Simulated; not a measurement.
Run report: SiB4, geometry relaxation (part 1 of 2)

System: SiB4 (5 atoms in the cell).
Method: DFT PBE, scalar-relativistic, plane waves, PAW, no spin polarisation.

The structure was made by a generator, so it may or may not be a known phase.

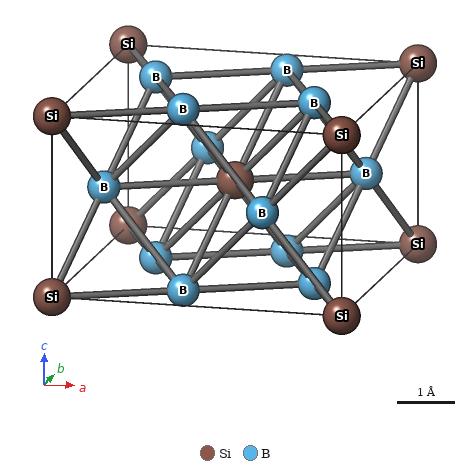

Figure 1. The structure as given in the input (ball-and-stick view of the cell 2 times as large as that of the calculation, set on its symmetry axes, seen slightly off an axis). An atom can appear more than once, as a periodic image. Near neighbours in the periodic cell (some may lie outside the picture): Si has 12 B at 2.35 to 2.37 Å; B has 9 B at 2.35 to 2.37 Å and 3 Si at 2.35 to 2.37 Å.

**Input**
```yaml
crystal:
  lattice:
    - [-2.64594414, 2.64594414, 1.64862675]
    - [2.64594414, -2.64594414, 1.64862675]
    - [2.64594414, 2.64594414, -1.64862675]
  atoms:
    - { symbol: Si, position: [0.0, 0.0, 0.0] }
    - { symbol: B, position: [0.40000001, 0.20000001, 0.60000002] }
    - { symbol: B, position: [0.20000001, 0.59999999, 0.8] }
    - { symbol: B, position: [0.59999999, 0.79999999, 0.39999998] }
    - { symbol: B, position: [0.79999999, 0.40000001, 0.2] }
basis:
  ecutwfc: 420
kpoints:
  mp_grid: { grid: [6, 6, 6] }
hamiltonian:
  xc: pbe
scf:
  occupations: { method: gaussian, width: 0.1 }
  lower_state_search: "off"
output:
  forces: true
  stress: true
  eigenvalues: true
relax:
  adjacent_minimum: "off"
  f_tol: 0.04
  max_steps: 70
  cell: { stress_tol: 0.4 }
```

Launch command:
```bash
dft run input.yaml --threads 1 --pin off --max-ram 2560MiB --backend cpu --events-out ev --progress --plain --runs-dir out
```

**The program's output**
```
Engine: dft, x86_64-unknown-linux-gnu
Pseudopotentials: kind: paw
Pseudopotential: Si, paw, valence charge 4, recommended cutoff 420 eV (normal), Si.paw
Pseudopotential: B, paw, valence charge 3, recommended cutoff 420 eV (normal), B.paw
Functional definition: PBE
  parameter kappa = 0.804
  parameter beta = 0.06672455060314922
  exchange = pbe_x(kappa = kappa, mu = beta*pi^2/3)
  correlation = pbe_c(beta = beta)
Crystal: 5 atoms, lattice volume = 46.168 Å³
Basis set: ecut = 420 eV, 909 PW (Γ), exchange–correlation on 60×60×60 points (8 copies of the dense FFT grid, shifted against one another)
Bands: 13, of which v1, the nominal top of the filled ones, is band 8 counted from 1 (7 counted from 0)
Symmetry: 8 space group operations
Space group: I4/m (ITA 87), of the structure as read, at distance tolerance 3.6e-5 Å
k-points: 36 of 216
Non-local potential: Si, projectors of the file, l = 0: 2, l = 1: 2, l = 2: 2
Non-local potential: B, projectors of the file, l = 0: 2, l = 1: 2, l = 2: 1
PAW form: soft (Blöchl's): semilocal exchange-correlation on the pseudo side does not see the compensation charge
PAW one-centre angular grid: Si, 110 points (default); XC on 64 Gauss nodes
PAW one-centre angular grid: B, 110 points (default); XC on 64 Gauss nodes
Initial density: superposition of atomic densities (neutral atoms: chi_scale 0, normalization atom), corrected by the library's trained network
Initial wavefunctions: pseudopotential atomic-orbital guess
Functional: x = pbe(κ = 0.804, μ = 0.2195149727645171), c = pbe(β = 0.06672455060314922)
SCF iter   1: F=—  HF=-1251.293267 eV  |F-HF|=—  |Δ(HF+E_count)|=         —  Δρ=2.22e-3  dr2=1.48e-3  ethr=1.77e-3  ⟨swp⟩=5.1  Hψ=2719  notcnv=0
preconditioner: auto → Kerker (q_TF=auto, 2.287 Å⁻¹)  [metal: Δε(μ)=0.047 eV  Ē_g=8.827 eV  σ=0.100 eV  W_gap=0.26  n_scr=12 (ndim 8)  ℏωp=21.9 eV  f_vac=0.000  D(μ)=2.18/eV (n_scr^D=16)]
SCF iter   2: F=—  HF=-1251.293495 eV  |F-HF|=—  |Δ(HF+E_count)|=   2.28e-4  Δρ=1.29e-3  dr2=4.86e-4  ethr=9.28e-6  ⟨swp⟩=2.0  Hψ=867  notcnv=0
SCF iter   3: F=—  HF=-1251.293465 eV  |F-HF|=—  |Δ(HF+E_count)|=   3.03e-5  Δρ=1.32e-4  dr2=1.12e-5  ethr=3.04e-6  ⟨swp⟩=2.0  Hψ=728  notcnv=0
SCF iter   4: F=—  HF=-1251.293472 eV  |F-HF|=—  |Δ(HF+E_count)|=   6.95e-6  Δρ=5.21e-5  dr2=1.88e-6  ethr=7.03e-8  ⟨swp⟩=1.4  Hψ=491  notcnv=0
iter 5 did not close the SCF: its close was put off for the readings that it lacked (scf_convergence_deferred on its scf_iter line)
SCF iter   5: F=-1251.293471 eV  HF=-1251.293471 eV  |F-HF|=4.56e-9  |Δ(HF+E_count)|=   4.03e-7  Δρ=7.53e-6  dr2=2.13e-8  ethr=1.17e-8  ⟨swp⟩=2.6  Hψ=715  notcnv=0
SCF iter   6: F=-1251.293471 eV  HF=-1251.293471 eV  |F-HF|=1.14e-10  |Δ(HF+E_count)|=  8.55e-11  Δρ=7.98e-7  dr2=3.17e-10  ethr=1.33e-10  ⟨swp⟩=2.6  Hψ=1647  notcnv=0
SCF 1 converged in 6 iterations: F = -1251.293471 eV  dr2 = 3.17e-10
  greatest PAW one-centre occupation: 0.605 electrons in one spin orbital (limit 2), on the Si atom at site 0 (counted from 0), in its partial waves of l = 0
relax step   1: F+E_penalty+E_count = -1251.29347120 eV  Δ(F+E_penalty+E_count) = +0.000e0 eV  max|allowed force component| = 4.432e-1 eV/Å  Δτ_max = 0.0000 Å  P = -27.955 GPa  Ω = 46.168 Å³  (6 SCF iters, dr2 threshold 1.00e-7 eV, accepted)
Crystal: 5 atoms, lattice volume = 40.824 Å³
Basis set: ecut = 420 eV, 797 PW (Γ), exchange–correlation on 60×60×60 points (8 copies of the dense FFT grid, shifted against one another)
Initial density: handed on by an earlier stage of this run
Initial wavefunctions: those handed on with the density
iter 1 solved again at ethr=1.22e-4 eV; its pass at ethr=3.10e-3 eV (dr2=1.95e-2 eV) is discarded
SCF iter   1: F=—  HF=-1252.183945 eV  |F-HF|=—  |Δ(HF+E_count)|=         —  Δρ=6.72e-3  dr2=1.92e-2  ethr=1.22e-4  ⟨swp⟩=1.0  Hψ=3618  notcnv=0
preconditioner: auto → none  [metal: Δε(μ)=0.031 eV  Ē_g=9.721 eV  σ=0.100 eV  W_gap=0.18  n_scr=4 (ndim 8)  ℏωp=23.2 eV  f_vac=0.000  D(μ)=1.56/eV (n_scr^D=16)]
SCF iter   2: F=—  HF=-1252.177199 eV  |F-HF|=—  |Δ(HF+E_count)|=   6.75e-3  Δρ=2.66e-3  dr2=2.27e-3  ethr=1.20e-4  ⟨swp⟩=2.2  Hψ=697  notcnv=0
SCF iter   3: F=—  HF=-1252.176382 eV  |F-HF|=—  |Δ(HF+E_count)|=   8.17e-4  Δρ=1.09e-3  dr2=3.59e-4  ethr=1.42e-5  ⟨swp⟩=2.5  Hψ=728  notcnv=0
SCF iter   4: F=—  HF=-1252.176229 eV  |F-HF|=—  |Δ(HF+E_count)|=   1.53e-4  Δρ=1.06e-4  dr2=2.29e-6  ethr=2.25e-6  ⟨swp⟩=2.4  Hψ=755  notcnv=0
SCF iter   5: F=-1252.176229 eV  HF=-1252.176229 eV  |F-HF|=2.40e-9  |Δ(HF+E_count)|=   2.06e-7  Δρ=1.96e-5  dr2=7.62e-8  ethr=3.12e-9  ⟨swp⟩=5.9  Hψ=2512  notcnv=0
SCF 2 converged in 5 iterations: F = -1252.176229 eV  dr2 = 7.62e-8
[... from here on the iterations of each SCF are left out, up to the last one ...]
relax step   2: F+E_penalty+E_count = -1252.17622885 eV  Δ(F+E_penalty+E_count) = -8.828e-1 eV  max|allowed force component| = 8.173e-1 eV/Å  Δτ_max = 0.0372 Å  P = -17.451 GPa  Ω = 40.824 Å³  energy of the carried Pulay correction = +6.176e-3 eV  (5 SCF iters, dr2 threshold 5.00e-7 eV, accepted)
Crystal: 5 atoms, lattice volume = 35.232 Å³
Basis set: ecut = 420 eV, 681 PW (Γ), exchange–correlation on 60×60×60 points (8 copies of the dense FFT grid, shifted against one another)
preconditioner: auto → none  [metal: Δε(μ)=0.048 eV  Ē_g=11.024 eV  σ=0.100 eV  W_gap=0.25  n_scr=4 (ndim 8)  ℏωp=25.0 eV  f_vac=0.000  D(μ)=2.02/eV (n_scr^D=16)]
SCF 3 converged in 6 iterations: F = -1252.781298 eV  dr2 = 2.57e-9
relax step   3: F+E_penalty+E_count = -1252.78129764 eV  Δ(F+E_penalty+E_count) = -6.051e-1 eV  max|allowed force component| = 5.547e-1 eV/Å  Δτ_max = 0.1208 Å  P = +10.067 GPa  Ω = 35.232 Å³  energy of the carried Pulay correction = +1.351e-2 eV  (6 SCF iters, dr2 threshold 5.00e-7 eV, accepted)
Crystal: 5 atoms, lattice volume = 34.737 Å³
Basis set: ecut = 420 eV, 705 PW (Γ), exchange–correlation on 60×60×60 points (8 copies of the dense FFT grid, shifted against one another)
preconditioner: auto → none  [metal: Δε(μ)=0.070 eV  Ē_g=11.291 eV  σ=0.100 eV  W_gap=0.37  n_scr=4 (ndim 8)  ℏωp=25.2 eV  f_vac=0.000  D(μ)=1.49/eV (n_scr^D=16)]
SCF 4 converged in 6 iterations: F = -1253.171559 eV  dr2 = 1.19e-9
relax step   4: F+E_penalty+E_count = -1253.17155925 eV  Δ(F+E_penalty+E_count) = -3.903e-1 eV  max|allowed force component| = 5.245e-1 eV/Å  Δτ_max = 0.0864 Å  P = +19.505 GPa  Ω = 34.737 Å³  energy of the carried Pulay correction = +1.421e-2 eV  (6 SCF iters, dr2 threshold 5.00e-7 eV, accepted)
Crystal: 5 atoms, lattice volume = 35.608 Å³
Basis set: ecut = 420 eV, 709 PW (Γ), exchange–correlation on 60×60×60 points (8 copies of the dense FFT grid, shifted against one another)
preconditioner: auto → none  [metal: Δε(μ)=0.081 eV  Ē_g=11.193 eV  σ=0.100 eV  W_gap=0.41  n_scr=4 (ndim 8)  ℏωp=24.9 eV  f_vac=0.000  D(μ)=1.57/eV (n_scr^D=16)]
SCF 5 converged in 6 iterations: F = -1253.572297 eV  dr2 = 1.53e-8
relax step   5: F+E_penalty+E_count = -1253.57229688 eV  Δ(F+E_penalty+E_count) = -4.007e-1 eV  max|allowed force component| = 6.463e-1 eV/Å  Δτ_max = 0.0638 Å  P = +16.266 GPa  Ω = 35.608 Å³  energy of the carried Pulay correction = +1.299e-2 eV  (6 SCF iters, dr2 threshold 5.00e-7 eV, accepted)
Crystal: 5 atoms, lattice volume = 38.875 Å³
Basis set: ecut = 420 eV, 781 PW (Γ), exchange–correlation on 60×60×60 points (8 copies of the dense FFT grid, shifted against one another)
preconditioner: auto → none  [metal: Δε(μ)=0.096 eV  Ē_g=10.469 eV  σ=0.100 eV  W_gap=0.48  n_scr=4 (ndim 8)  ℏωp=23.8 eV  f_vac=0.000  D(μ)=1.27/eV (n_scr^D=8)]
SCF 6 converged in 6 iterations: F = -1253.780230 eV  dr2 = 1.58e-9
relax step   6: F+E_penalty+E_count = -1253.78022991 eV  Δ(F+E_penalty+E_count) = -2.079e-1 eV  max|allowed force component| = 9.167e-1 eV/Å  Δτ_max = 0.0401 Å  P = -3.351 GPa  Ω = 38.875 Å³  energy of the carried Pulay correction = +8.623e-3 eV  (6 SCF iters, dr2 threshold 5.00e-7 eV, accepted)
Crystal: 5 atoms, lattice volume = 39.762 Å³
Basis set: ecut = 420 eV, 789 PW (Γ), exchange–correlation on 60×60×60 points (8 copies of the dense FFT grid, shifted against one another)
preconditioner: auto → none  [metal: Δε(μ)=0.017 eV  Ē_g=10.522 eV  σ=0.100 eV  W_gap=0.09  n_scr=4 (ndim 8)  ℏωp=23.6 eV  f_vac=0.000  D(μ)=2.12/eV (n_scr^D=16)]
SCF 7 converged in 6 iterations: F = -1253.984023 eV  dr2 = 1.83e-7
relax step   7: F+E_penalty+E_count = -1253.98402260 eV  Δ(F+E_penalty+E_count) = -2.038e-1 eV  max|allowed force component| = 2.149e-1 eV/Å  Δτ_max = 0.1113 Å  P = +0.560 GPa  Ω = 39.762 Å³  energy of the carried Pulay correction = +7.496e-3 eV  (6 SCF iters, dr2 threshold 5.00e-7 eV, accepted)
Crystal: 5 atoms, lattice volume = 40.747 Å³
preconditioner: auto → none  [metal: Δε(μ)=0.049 eV  Ē_g=10.357 eV  σ=0.100 eV  W_gap=0.26  n_scr=8 (ndim 8)  ℏωp=23.3 eV  f_vac=0.000  D(μ)=3.05/eV (n_scr^D=36)]
SCF 8 converged in 6 iterations: F = -1254.038923 eV  dr2 = 3.72e-9
relax step   8: F+E_penalty+E_count = -1254.03892291 eV  Δ(F+E_penalty+E_count) = -5.490e-2 eV  max|allowed force component| = 1.040e-1 eV/Å  Δτ_max = 0.0752 Å  P = +0.638 GPa  Ω = 40.747 Å³  energy of the carried Pulay correction = +6.271e-3 eV  (6 SCF iters, dr2 threshold 5.00e-7 eV, accepted)
Crystal: 5 atoms, lattice volume = 43.328 Å³
Basis set: ecut = 420 eV, 837 PW (Γ), exchange–correlation on 60×60×60 points (8 copies of the dense FFT grid, shifted against one another)
preconditioner: auto → none  [metal: Δε(μ)=0.014 eV  Ē_g=10.067 eV  σ=0.100 eV  W_gap=0.08  n_scr=8 (ndim 8)  ℏωp=22.6 eV  f_vac=0.000  D(μ)=2.44/eV (n_scr^D=20)]
SCF 9 converged in 6 iterations: F = -1254.391391 eV  dr2 = 2.88e-8
relax step   9: F+E_penalty+E_count = -1254.39139079 eV  Δ(F+E_penalty+E_count) = -3.525e-1 eV  max|allowed force component| = 1.042e0 eV/Å  Δτ_max = 0.1961 Å  P = +2.876 GPa  Ω = 43.328 Å³  energy of the carried Pulay correction = +3.190e-3 eV  (6 SCF iters, dr2 threshold 5.00e-7 eV, accepted)
Crystal: 5 atoms, lattice volume = 45.463 Å³
Basis set: ecut = 420 eV, 901 PW (Γ), exchange–correlation on 60×60×60 points (8 copies of the dense FFT grid, shifted against one another)
preconditioner: auto → none  [metal: Δε(μ)=0.041 eV  Ē_g=10.038 eV  σ=0.100 eV  W_gap=0.23  n_scr=8 (ndim 8)  ℏωp=22.0 eV  f_vac=0.000  D(μ)=2.41/eV (n_scr^D=20)]
SCF 10 converged in 6 iterations: F = -1255.059734 eV  dr2 = 1.63e-9
relax step  10: F+E_penalty+E_count = -1255.05973373 eV  Δ(F+E_penalty+E_count) = -6.683e-1 eV  max|allowed force component| = 1.166e0 eV/Å  Δτ_max = 0.1942 Å  P = +1.338 GPa  Ω = 45.463 Å³  energy of the carried Pulay correction = +7.733e-4 eV  (6 SCF iters, dr2 threshold 5.00e-7 eV, accepted)
Crystal: 5 atoms, lattice volume = 46.844 Å³
Basis set: ecut = 420 eV, 913 PW (Γ), exchange–correlation on 60×60×60 points (8 copies of the dense FFT grid, shifted against one another)
preconditioner: auto → none  [metal: Δε(μ)=0.002 eV  Ē_g=10.225 eV  σ=0.100 eV  W_gap=0.01  n_scr=8 (ndim 8)  ℏωp=21.7 eV  f_vac=0.000  D(μ)=1.64/eV (n_scr^D=8)]
SCF 11 converged in 6 iterations: F = -1255.644618 eV  dr2 = 2.35e-9
relax step  11: F+E_penalty+E_count = -1255.64461797 eV  Δ(F+E_penalty+E_count) = -5.849e-1 eV  max|allowed force component| = 1.064e-1 eV/Å  Δτ_max = 0.1984 Å  P = -1.025 GPa  Ω = 46.844 Å³  energy of the carried Pulay correction = -7.299e-4 eV  (6 SCF iters, dr2 threshold 5.00e-7 eV, accepted)
Crystal: 5 atoms, lattice volume = 46.504 Å³
Basis set: ecut = 420 eV, 897 PW (Γ), exchange–correlation on 60×60×60 points (8 copies of the dense FFT grid, shifted against one another)
preconditioner: auto → none  [metal: Δε(μ)=0.041 eV  Ē_g=10.250 eV  σ=0.100 eV  W_gap=0.22  n_scr=8 (ndim 8)  ℏωp=21.8 eV  f_vac=0.000  D(μ)=1.42/eV (n_scr^D=8)]
SCF 12 converged in 6 iterations: F = -1255.648159 eV  dr2 = 6.00e-11
relax step  12: F+E_penalty+E_count = -1255.64815946 eV  Δ(F+E_penalty+E_count) = -3.541e-3 eV  max|allowed force component| = 8.325e-2 eV/Å  Δτ_max = 0.0368 Å  P = +0.282 GPa  Ω = 46.504 Å³  energy of the carried Pulay correction = -3.638e-4 eV  (6 SCF iters, dr2 threshold 5.00e-7 eV, accepted)
Crystal: 5 atoms, lattice volume = 46.662 Å³
preconditioner: auto → none  [metal: Δε(μ)=0.056 eV  Ē_g=10.224 eV  σ=0.100 eV  W_gap=0.30  n_scr=8 (ndim 8)  ℏωp=21.7 eV  f_vac=0.000  D(μ)=1.34/eV (n_scr^D=8)]
SCF 13 converged in 6 iterations: F = -1255.650934 eV  dr2 = 6.08e-12
relax step  13: F+E_penalty+E_count = -1255.65093419 eV  Δ(F+E_penalty+E_count) = -2.775e-3 eV  max|allowed force component| = 2.737e-3 eV/Å  Δτ_max = 0.0168 Å  P = -0.280 GPa  Ω = 46.662 Å³  energy of the carried Pulay correction = -5.350e-4 eV  (6 SCF iters, dr2 threshold 4.33e-7 eV, accepted)
Crystal: 5 atoms, lattice volume = 46.566 Å³
preconditioner: auto → none  [metal: Δε(μ)=0.039 eV  Ē_g=10.241 eV  σ=0.100 eV  W_gap=0.21  n_scr=8 (ndim 8)  ℏωp=21.8 eV  f_vac=0.000  D(μ)=1.47/eV (n_scr^D=8)]
SCF 14 converged in 6 iterations: F = -1255.651228 eV  dr2 = 9.23e-13
relax step  14: F+E_penalty+E_count = -1255.65122788 eV  Δ(F+E_penalty+E_count) = -2.937e-4 eV  max|allowed force component| = 1.649e-3 eV/Å  Δτ_max = 0.0005 Å  P = +0.031 GPa  Ω = 46.566 Å³  energy of the carried Pulay correction = -4.312e-4 eV  (6 SCF iters, dr2 threshold 5.00e-7 eV, accepted)
Initial wavefunctions: pseudopotential atomic-orbital guess (no wavefunctions were taken with the density)
preconditioner: auto → none  [metal: Δε(μ)=0.040 eV  Ē_g=10.240 eV  σ=0.100 eV  W_gap=0.22  n_scr=8 (ndim 8)  ℏωp=21.8 eV  f_vac=0.000  D(μ)=1.46/eV (n_scr^D=8)]
SCF 15 converged in 6 iterations: F = -1255.685587 eV  dr2 = 6.94e-13
relax step  15: F+E_penalty+E_count = -1255.68558651 eV  Δ(F+E_penalty+E_count) = -3.436e-2 eV  max|allowed force component| = 1.972e-3 eV/Å  Δτ_max = 0.0000 Å  P = +0.721 GPa  Ω = 46.566 Å³  stress off target by 1.10e0 GPa  SCF on the basis re-selected at this cell (its energy is not comparable with the rows above)  (6 SCF iters)
basis re-selected at this cell: Δ(F+E_penalty+E_count) = -3.436e-2 eV, ΔP = +0.690 GPa vs the last step (what re-selecting the basis moved, of the pressure what is left beyond the Pulay correction that the steps carried, after the strain that the cell walked since its last selection, with what the two solves' SCF thresholds leave and, on support functions, any second-order correction that the steps lacked; it is no measure of the basis error at this ecutwfc). This SCF's stress stands 1.10e0 GPa from its target on what of the cell is left free (relax.cell.stress_tol is 4.00e-1 GPa) and its largest allowed force component is 1.97e-3 eV/Å (relax.f_tol is 4.00e-2 eV/Å): not within both, so this SCF does not close the relaxation
Crystal: 5 atoms, lattice volume = 46.756 Å³
preconditioner: auto → none  [metal: Δε(μ)=0.020 eV  Ē_g=10.220 eV  σ=0.100 eV  W_gap=0.11  n_scr=8 (ndim 8)  ℏωp=21.7 eV  f_vac=0.000  D(μ)=1.57/eV (n_scr^D=8)]
SCF 16 converged in 6 iterations: F = -1255.686131 eV  dr2 = 1.02e-11
relax step  16: F+E_penalty+E_count = -1255.68613057 eV  Δ(F+E_penalty+E_count) = -5.441e-4 eV  max|allowed force component| = 1.201e-3 eV/Å  Δτ_max = 0.0006 Å  P = +0.014 GPa  Ω = 46.756 Å³  energy of the carried Pulay correction = -2.841e-4 eV  (6 SCF iters, dr2 threshold 5.00e-7 eV, accepted)
iter 1 solved again at ethr=3.93e-8 eV; its pass at ethr=3.10e-3 eV (dr2=6.28e-6 eV) is discarded
SCF iter   1: F=—  HF=-1255.686459 eV  |F-HF|=—  |Δ(HF+E_count)|=         —  Δρ=1.45e-5  dr2=9.88e-9  ethr=3.93e-8  ⟨swp⟩=3.2  Hψ=4218  notcnv=0
preconditioner: auto → none  [metal: Δε(μ)=0.021 eV  Ē_g=10.220 eV  σ=0.100 eV  W_gap=0.12  n_scr=8 (ndim 8)  ℏωp=21.7 eV  f_vac=0.000  D(μ)=1.56/eV (n_scr^D=8)]
SCF iter   2: F=—  HF=-1255.686446 eV  |F-HF|=—  |Δ(HF+E_count)|=   1.27e-5  Δρ=7.36e-6  dr2=2.52e-9  ethr=6.17e-11  ⟨swp⟩=2.1  Hψ=762  notcnv=0
iter 3 did not close the SCF: its close was put off for the readings that it lacked (scf_convergence_deferred on its scf_iter line)
SCF iter   3: F=-1255.686446 eV  HF=-1255.686446 eV  |F-HF|=3.21e-11  |Δ(HF+E_count)|=   2.43e-8  Δρ=4.96e-7  dr2=4.99e-11  ethr=1.58e-11  ⟨swp⟩=2.0  Hψ=757  notcnv=0
iter 4 did not close the SCF: its close was put off for the readings that it lacked (scf_convergence_deferred on its scf_iter line)
SCF iter   4: F=-1255.686446 eV  HF=-1255.686446 eV  |F-HF|=4.09e-12  |Δ(HF+E_count)|=  3.77e-11  Δρ=1.82e-7  dr2=6.42e-12  ethr=1.00e-12  ⟨swp⟩=1.0  Hψ=468  notcnv=0
iter 5 did not close the SCF: its close was put off for the readings that it lacked (scf_convergence_deferred on its scf_iter line)
SCF iter   5: F=-1255.686446 eV  HF=-1255.686446 eV  |F-HF|=2.27e-13  |Δ(HF+E_count)|=  4.77e-12  Δρ=2.71e-8  dr2=2.10e-13  ethr=1.00e-12  ⟨swp⟩=1.0  Hψ=468  notcnv=0
iter 6 did not close the SCF: its close was put off for the readings that it lacked (scf_convergence_deferred on its scf_iter line)
SCF iter   6: F=-1255.686446 eV  HF=-1255.686446 eV  |F-HF|=4.55e-13  |Δ(HF+E_count)|=    0.00e0  Δρ=5.67e-9  dr2=4.57e-15  ethr=1.00e-12  ⟨swp⟩=1.0  Hψ=468  notcnv=0
SCF iter   7: F=-1255.686446 eV  HF=-1255.686446 eV  |F-HF|=2.27e-13  |Δ(HF+E_count)|=  2.27e-13  Δρ=5.84e-10  dr2=3.86e-16  ethr=1.00e-12  ⟨swp⟩=1.0  Hψ=1080  notcnv=0
SCF 17 converged in 7 iterations: F = -1255.686446 eV  dr2 = 3.86e-16
relax step  17: F+E_penalty+E_count = -1255.68644610 eV  Δ(F+E_penalty+E_count) = -3.155e-4 eV  max|allowed force component| = 1.112e-3 eV/Å  Δτ_max = 0.0000 Å  P = +0.014 GPa  Ω = 46.756 Å³  stress off target by 2.49e-2 GPa  SCF on the basis re-selected at this cell (its energy is not comparable with the rows above)  (7 SCF iters)
```

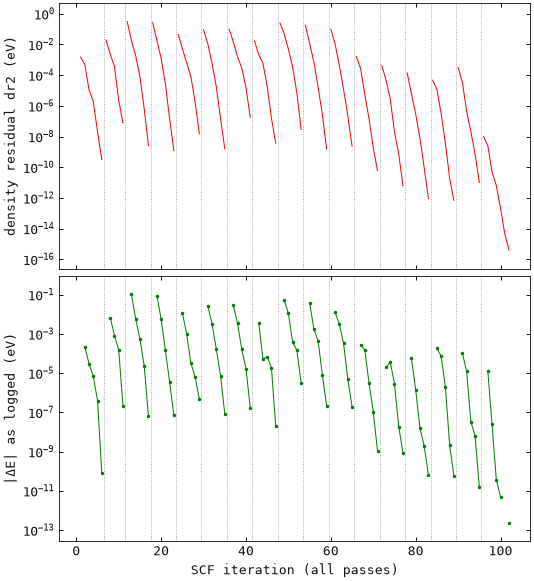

Figure 2. Convergence of the self-consistent field: density residual dr2 and size of the energy change against the SCF iteration. The dotted lines part the SCF passes of the relaxation: geometry steps, rejected trials and re-solves on a re-selected basis. The 17 passes take 5 to 7 iterations each, 102 in all.

Run time: the PBE cell relaxation behind this (5 atoms in its input) took 24 s of wall time on one thread of Intel Xeon at 2.7 GHz, with a peak memory of 0.36 GiB. The host was shared, so the time is rough. The program was a development build.
